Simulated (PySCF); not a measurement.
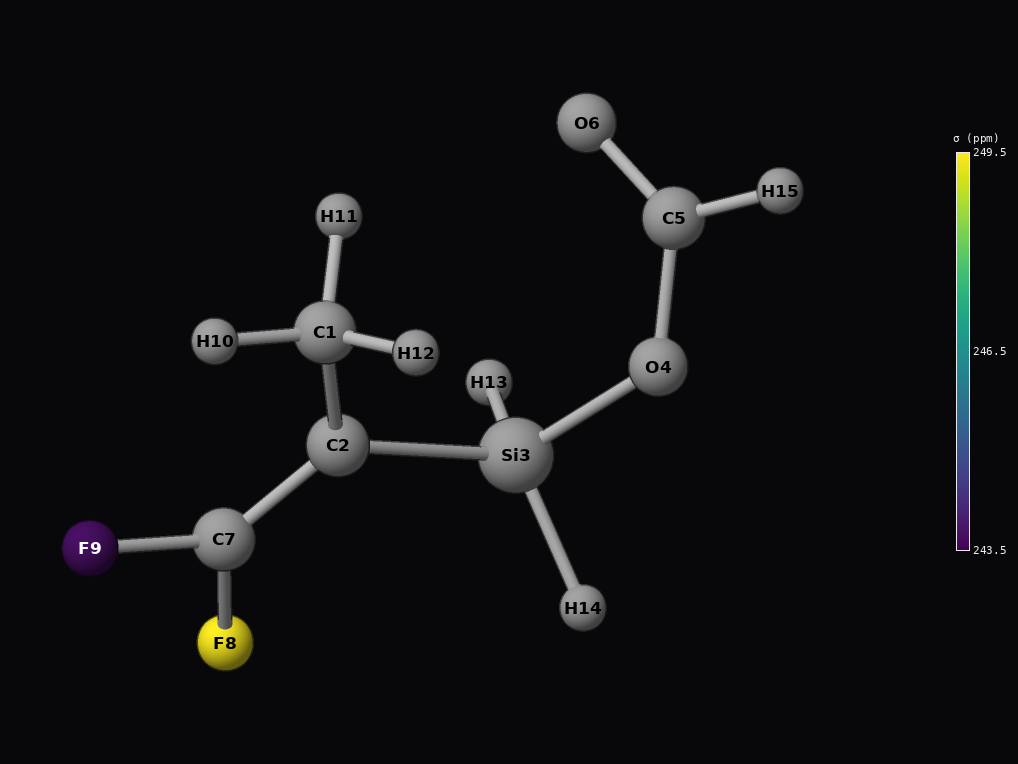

Atoms are coloured by their isotropic NMR shieldings (F only, the others grey). Computed geometry: GFN2-xTB optimisation. No frequency run is at hand to confirm it as a minimum. Properties computed with GIAO PBE0/pcSseg-1 NMR shielding, non-relativistic, gas phase (PySCF 2.14.0).

Give the isotropic NMR shieldings of the F atoms atom by atom.

| atom | σ (ppm) |
| --- | --- |
| F8 | 249.4 |
| F9 | 243.7 |

The geometry is semi-empirical. Around Si such bond lengths and angles can be off by a tenth of an ångström or more and by several degrees, and values that hang on the shape move with them.

The PBE0/pcSseg-1 NMR shielding run behind this (15 atoms in its input) took 1.8 min on one thread of Intel Xeon at 2.5 GHz, with a peak memory of 0.83 GiB. The host was shared, so the time is rough.
